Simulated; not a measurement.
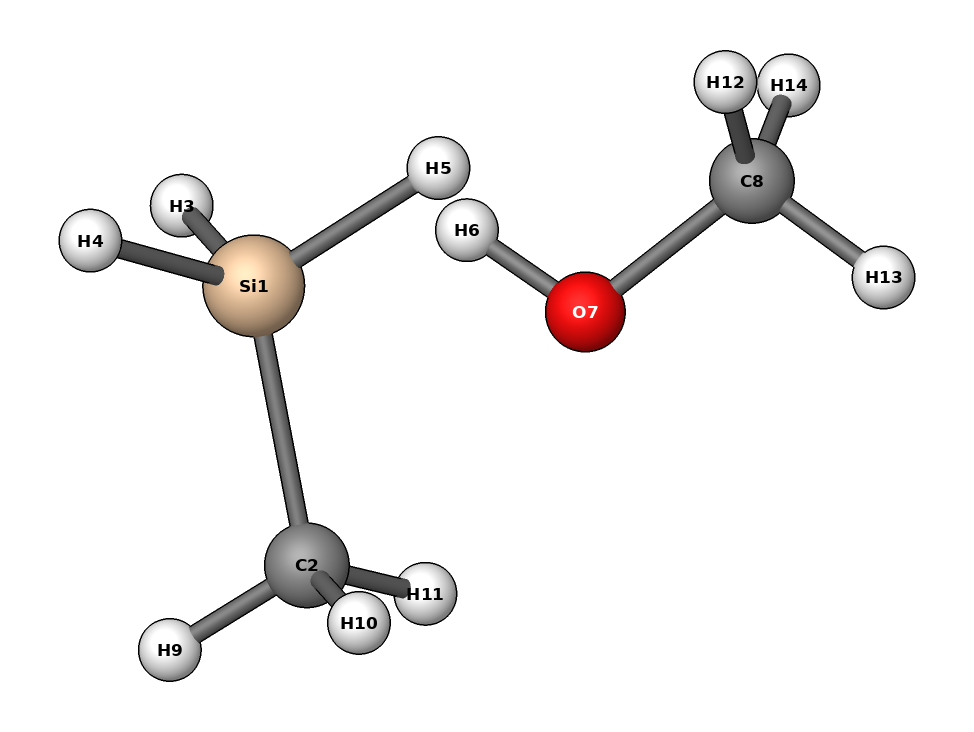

The questions are on Mulliken charges. Computed geometry: PBE0-D4/def2-TZVP optimisation. Level of theory: RKS PBE0-D4/def2-TZVP.

Give the Mulliken charges atom by atom.

```tsv
atom	value (e)
Si1	0.14
C2	−0.48
H3	−0.05
H4	−0.03
H5	−0.03
H6	0.31
O7	−0.45
C8	−0.19
H9	0.14
H10	0.14
H11	0.17
H12	0.11
H13	0.13
H14	0.12
```

Mulliken values depend strongly on the basis set and can even reverse the polarity of a bond.

The PBE0-D4/def2-TZVP run behind this (14 atoms in its input) took 2 min of wall time on 8 threads of Arm Neoverse V2. The host was shared, so the time is rough. The program was a development build.
